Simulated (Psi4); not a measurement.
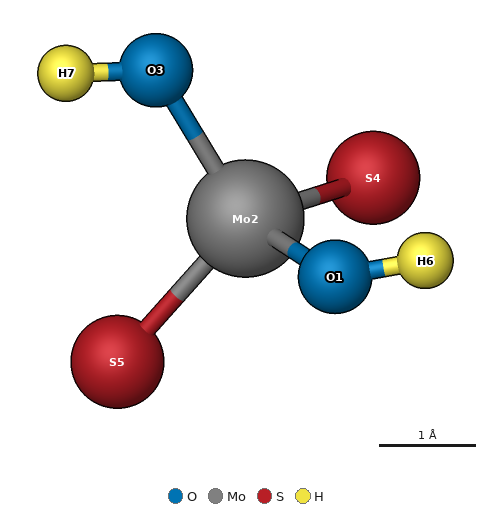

*The input geometry (ball-and-stick view, seen at an oblique angle; atoms are numbered from 1 in the order of the input). Sticks mark near contacts.*

## Single-point calculation, with input and output: MoH₂S₂O₂

MoH₂S₂O₂, SMILES [OH][Mo]([OH])(=[S])=[S], computed with B3LYP/def2-TZVPP, RKS, dispersion D4, core potentials def2 (Psi4 1.11).

The geometry was optimised with PBE0/def2-TZVP.

The program's output
```
Psi4 1.11 release

   => Loading Basis Set <=

    Name: DEF2-TZVPP
    Role: ORBITAL
    Keyword: BASIS

    !!!  WARNING: ECP capability is in beta. Please check occupations closely.  !!!

   => B3LYP-D4(BJ,EEQ)ATM: Empirical Dispersion <=

        a1 =       0.408680
        a2 =       4.538071
       alp =      16.000000
        s6 =       1.000000
        s8 =       2.029294
        s9 =       1.000000
        ga =       3.000000
        gc =       2.000000
        wf =       6.000000

         ---------------------------------------------------------
                                   SCF
                              RKS Reference
                        2 Threads,   3147 MiB Core
         ---------------------------------------------------------

  ==> Geometry <==

    Molecular point group: c1
    Full point group: C1

    Geometry (in Angstrom), charge = 0, multiplicity = 1:

       Center              X                  Y                   Z               Mass
    ------------   -----------------  -----------------  -----------------  -----------------
         O            0.000102268517    -0.171373991453    -1.978545125057    15.994914619570
         MO           0.000102268517    -0.171373991453    -0.119186125057    97.905404820000
         O            0.000102268517    -1.914947556042     0.527228133538    15.994914619570
         S            1.715660769377     0.806620105898     0.592999067659    31.972071174400
         S           -1.716048027044     0.835834110836     0.549526800117    31.972071174400
         H            0.812632558545    -0.021561951545    -2.471470824652     1.007825032230
         H           -0.813528312455    -2.323773808720     0.837991676441     1.007825032230

  Running in c1 symmetry.

  Rotational constants: A =      0.08152  B =      0.06190  C =      0.05375 [cm^-1]
  Rotational constants: A =   2443.91216  B =   1855.58381  C =   1611.40204 [MHz]
  Nuclear repulsion =  337.656165274358159

  Charge       = 0
  Multiplicity = 1
  Electrons    = 64
  Nalpha       = 32
  Nbeta        = 32

  ==> Algorithm <==

  SCF Algorithm Type is DF.
  DIIS enabled.
  MOM disabled.
  Fractional occupation disabled.
  Guess Type is SAD.
  Energy threshold   = 1.00e-06
  Density threshold  = 1.00e-06
  Integral threshold = 1.00e-12

  ==> Primary Basis <==

  Basis Set: DEF2-TZVPP
    Blend: DEF2-TZVPP
    Number of shells: 78
    Number of basis functions: 230
    Number of Cartesian functions: 269
    Spherical Harmonics?: true
    Max angular momentum: 4

  Core potential: DEF2-TZVPP
    Number of shells: 4
    Number of ECP primitives: 14
    Number of ECP core electrons: 28
    Max angular momentum: 3

  ==> DFT Potential <==

   => LibXC <=

    Version 7.1.2

   => Composite Functional: B3LYP-D4BJEEQATM <=

    B3LYP-d4bjeeqatm Hyb-GGA Exchange-Correlation Functional

    Deriv               =              1
    GGA                 =           TRUE
    Meta                =          FALSE

    Exchange Hybrid     =           TRUE
    MP2 Hybrid          =          FALSE

   => Exchange Functionals <=

    0.0800   Slater exchange
    0.7200         Becke 88

   => Exact (HF) Exchange <=

    0.2000               HF

   => Correlation Functionals <=

    0.1900   Vosko, Wilk & Nusair (VWN5_RPA)
    0.8100   Lee, Yang & Parr

   => LibXC Density Thresholds  <==

    XC_HYB_GGA_XC_B3LYP:  1.00E-15

   => Molecular Quadrature <=

    Radial Scheme          =       TREUTLER
    Pruning Scheme         =           NONE
    Nuclear Scheme         =       TREUTLER

    Blocking Scheme        =         OCTREE
    BS radius alpha        =              1
    Pruning alpha          =              1
    Radial Points          =             99
    Spherical Points       =            590
    Total Points           =         391025
    Total Blocks           =           2925
    Max Points             =            256
    Max Functions          =            208
    Weights Tolerance      =       1.00E-15

   => Loading Basis Set <=

    Name: (DEF2-TZVPP AUX)
    Role: JKFIT
    Keyword: DF_BASIS_SCF

  ==> Integral Setup <==

  DFHelper Memory: AOs need 0.275 GiB; user supplied 0.611 GiB.
  SCF_SUBTYPE=INCORE selected. In-core MEM_DF algorithm will be used.
  Using in-core AOs.

  ==> MemDFJK: Density-Fitted J/K Matrices <==

    J tasked:                   Yes
    K tasked:                   Yes
    wK tasked:                   No
    Memory [MiB]:               625
    Algorithm:                 Core
    Schwarz Cutoff:           1E-12
    Mask sparsity (%):       7.6068
    Fitting Condition:        1E-10

   => Auxiliary Basis Set <=

  Basis Set: (DEF2-TZVPP AUX)
    Blend: DEF2-UNIVERSAL-JKFIT
    Number of shells: 187
    Number of basis functions: 701
    Number of Cartesian functions: 920
    Spherical Harmonics?: true
    Max angular momentum: 6

  Cached 100.0% of DFT collocation blocks in 1.694 [GiB].

  Minimum eigenvalue in the overlap matrix is 1.4613806918E-03.
  Reciprocal condition number of the overlap matrix is 2.5454976490E-04.
    Using symmetric orthogonalization.

  ==> Pre-Iterations <==

  SCF Guess: Superposition of Atomic Densities via on-the-fly atomic UHF (no occupation information).

   -------------------------
    Irrep   Nso     Nmo
   -------------------------
     A        230     230
   -------------------------
    Total     230     230
   -------------------------

  ==> Iterations <==

                           Total Energy        Delta E     RMS |[F,P]|

   @DF-RKS iter SAD: -1015.73220872626405   -1.01573e+03   0.00000e+00
   @DF-RKS iter   1: -1015.59711460184724    1.35094e-01   7.01582e-03 DIIS/ADIIS
   @DF-RKS iter   2: -1007.10278861559379    8.49433e+00   2.03414e-02 DIIS/ADIIS
   @DF-RKS iter   3: -1016.33631066893611   -9.23352e+00   3.56911e-03 DIIS/ADIIS
   @DF-RKS iter   4: -1016.02684949360287    3.09461e-01   4.90020e-03 DIIS/ADIIS
   @DF-RKS iter   5: -1016.57870166600458   -5.51852e-01   6.86184e-04 DIIS/ADIIS
   @DF-RKS iter   6: -1016.58605920547393   -7.35754e-03   3.74821e-04 DIIS/ADIIS
   @DF-RKS iter   7: -1016.58839713137581   -2.33793e-03   1.97415e-04 DIIS/ADIIS
   @DF-RKS iter   8: -1016.58953941597963   -1.14228e-03   5.47289e-05 DIIS
   @DF-RKS iter   9: -1016.58962624386277   -8.68279e-05   1.08002e-05 DIIS
   @DF-RKS iter  10: -1016.58962765454373   -1.41068e-06   8.29859e-06 DIIS
   @DF-RKS iter  11: -1016.58962903778945   -1.38325e-06   1.83151e-06 DIIS
   @DF-RKS iter  12: -1016.58962913088851   -9.30991e-08   3.77449e-07 DIIS
  Energy and wave function converged.

  ==> Post-Iterations <==

   Electrons on quadrature grid:
      Ntotal   =   63.9999999219 ; deviation = -7.810e-08

    Orbital Energies [Eh]
    ---------------------

    Doubly Occupied:

       1A    -88.858020     2A    -88.858014     3A    -19.172230
       4A    -19.172216     5A     -7.936898     6A     -7.936891
       7A     -5.896605     8A     -5.896600     9A     -5.896101
      10A     -5.896095    11A     -5.894727    12A     -5.894721
      13A     -2.674293    14A     -1.678311    15A     -1.674967
      16A     -1.670052    17A     -1.017888    18A     -1.012378
      19A     -0.689637    20A     -0.678591    21A     -0.541398
      22A     -0.539489    23A     -0.424068    24A     -0.414895
      25A     -0.406106    26A     -0.362283    27A     -0.355621
      28A     -0.347607    29A     -0.317240    30A     -0.303960
      31A     -0.290499    32A     -0.260392

    Virtual:

      33A     -0.120590    34A     -0.108799    35A     -0.071710
      36A     -0.057894    37A     -0.055520    38A     -0.014255
      39A      0.011240    40A      0.042391    41A      0.045890
      42A      0.094753    43A      0.099459    44A      0.188486
      45A      0.193200    46A      0.194085    47A      0.224128
      48A      0.231777    49A      0.237840    50A      0.242018
      51A      0.272710    52A      0.282615    53A      0.300088
      54A      0.300757    55A      0.309689    56A      0.322353
      57A      0.331246    58A      0.353838    59A      0.376115
      60A      0.389099    61A      0.408236    62A      0.418774
      63A      0.438502    64A      0.441752    65A      0.456033
      66A      0.465523    67A      0.478520    68A      0.495671
      69A      0.521485    70A      0.539353    71A      0.547650
      72A      0.555035    73A      0.566606    74A      0.608310
      75A      0.652865    76A      0.669142    77A      0.771979
      78A      0.783373    79A      0.823455    80A      0.841889
      81A      0.873875    82A      0.900285    83A      0.907903
      84A      0.918233    85A      0.930915    86A      0.984085
      87A      0.985173    88A      1.004692    89A      1.009892
      90A      1.011156    91A      1.118345    92A      1.143544
      93A      1.159280    94A      1.181478    95A      1.236488
      96A      1.253258    97A      1.264688    98A      1.329607
      99A      1.339114   100A      1.445946   101A      1.451055
     102A      1.458255   103A      1.479906   104A      1.485406
     105A      1.512255   106A      1.519789   107A      1.523767
     108A      1.547585   109A      1.581132   110A      1.603800
     111A      1.619048   112A      1.633146   113A      1.643068
     114A      1.649226   115A      1.653813   116A      1.659829
     117A      1.671422   118A      1.677608   119A      1.711463
     120A      1.718332   121A      1.722574   122A      1.752393
     123A      1.802254   124A      1.827262   125A      1.832355
     126A      1.836967   127A      1.844730   128A      1.867536
     129A      1.901346   130A      1.926623   131A      1.936198
     132A      1.956275   133A      1.976498   134A      1.984574
     135A      2.103886   136A      2.126239   137A      2.162929
     138A      2.215665   139A      2.244652   140A      2.270515
     141A      2.339210   142A      2.355375   143A      2.458543
     144A      2.460217   145A      2.506686   146A      2.547241
     147A      2.550563   148A      2.568109   149A      2.702183
     150A      2.746877   151A      2.779745   152A      2.804521
     153A      2.813246   154A      2.823112   155A      2.851318
     156A      2.926222   157A      2.927263   158A      2.995212
     159A      3.014276   160A      3.085752   161A      3.096008
     162A      3.166485   163A      3.222927   164A      3.247457
     165A      3.279493   166A      3.310889   167A      3.314253
     168A      3.316798   169A      3.393438   170A      3.486286
     171A      3.632455   172A      3.645109   173A      3.813505
     174A      3.838606   175A      3.961413   176A      3.999178
     177A      4.007310   178A      4.062380   179A      4.224563
     180A      4.245085   181A      4.284155   182A      4.439391
     183A      4.851592   184A      4.890829   185A      5.186905
     186A      5.190767   187A      5.253085   188A      5.261271
     189A      5.458077   190A      5.516133   191A      5.634437
     192A      5.634598   193A      6.340548   194A      6.360259
     195A      6.468028   196A      6.475673   197A      6.503299
     198A      6.553386   199A      6.566431   200A      6.571881
     201A      6.614958   202A      6.637403   203A      6.671264
     204A      6.686279   205A      6.706406   206A      6.717969
     207A      6.774103   208A      6.800713   209A      6.827992
     210A      6.830963   211A      6.856453   212A      6.881546
     213A      6.928295   214A      7.022706   215A      7.182827
     216A      7.194552   217A      7.312032   218A      7.347632
     219A      8.844047   220A      8.859320   221A      8.864977
     222A      8.886206   223A      9.239803   224A      9.246361
     225A     18.596416   226A     18.670001   227A     24.560175
     228A     43.727344   229A     43.818220   230A     84.221719

    Final Occupation by Irrep:
              A
    DOCC [    32 ]
    NA   [    32 ]
    NB   [    32 ]

  @DF-RKS Final Energy: -1016.58962913088851

   => Energetics <=

    Nuclear Repulsion Energy =            337.6561652743581590
    One-Electron Energy =               -2098.1041541628701452
    Two-Electron Energy =                 806.2411696210959917
    DFT Exchange-Correlation Energy =     -62.3672676846689313
    Empirical Dispersion Energy =          -0.0155421788034916
    VV10 Nonlocal Energy =                  0.0000000000000000
    Total Energy =                      -1016.5896291308885111

Computation Completed

Properties will be evaluated at   0.000000,   0.000000,   0.000000 [a0]

Properties computed using the SCF density matrix

 Multipole Moments:

 ------------------------------------------------------------------------------------
     Multipole            Electronic (a.u.)      Nuclear  (a.u.)        Total (a.u.)
 ------------------------------------------------------------------------------------

 L = 1.  Multiply by 2.5417464519 to convert [e a0] to [Debye]
 Dipole X            :          0.0074808           -0.0076039           -0.0001232
 Dipole Y            :         -9.7550005            9.1540666           -0.6009339
 Dipole Z            :         -6.7839854            6.3642065           -0.4197789
 Magnitude           :                                                    0.7330320

 ------------------------------------------------------------------------------------

	total time  =         37 seconds =       0.62 minutes
```

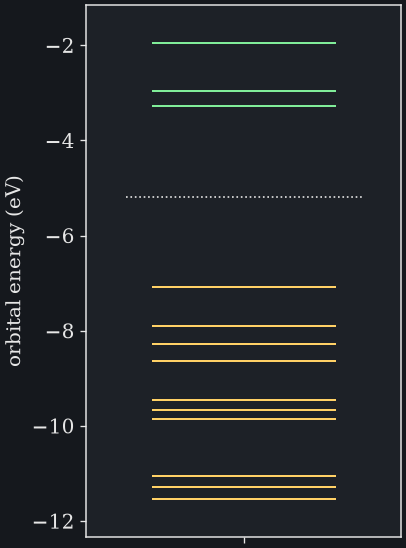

*Orbital energies near the frontier; the dotted line parts filled from empty levels, and levels within 0.02 eV of each other stand side by side.*

Highest filled −7.09 eV, lowest empty −3.28 eV, 3.81 eV apart.

This output came from the following input.

Input file (h2moo2s2.py)
```python
import psi4

psi4.set_memory(3300000000)
psi4.set_num_threads(2)
psi4.set_output_file('psi4.out', False)

m = psi4.geometry("""
0 1
O
Mo 1 1.859359
O 2 1.859543 1 110.34181
S 2 2.099243 1 109.83168 3 119.68631
S 2 2.099242 1 108.57524 3 -120.40866
H 1 0.962094 2 120.82027 3 -100.44671
H 3 0.962137 2 120.71007 1 -100.39575
symmetry c1
""")

psi4.set_options(dict(scf_type='df', dft_radial_points=99, dft_spherical_points=590))

E = psi4.energy('b3lyp-d4/def2-TZVPP', molecule=m)
print('E =', round(E, 9))
```

Run as:
```bash
python h2moo2s2.py
```

Summary

- outcome: converged
- total energy: −1016.589629 hartree
- dispersion energy: −0.015542 hartree
- basis functions: 230
- HOMO: −7.09 eV
- LUMO: −3.28 eV
- dipole moment: 1.86 D
- hardware: 2 threads of Intel Xeon @ 2.50GHz (Skylake/Cascade Lake), 189 GiB of memory available, shared host
- wall time: 40 s (CPU time 2.1 min)
- peak memory: 2.3 GiB
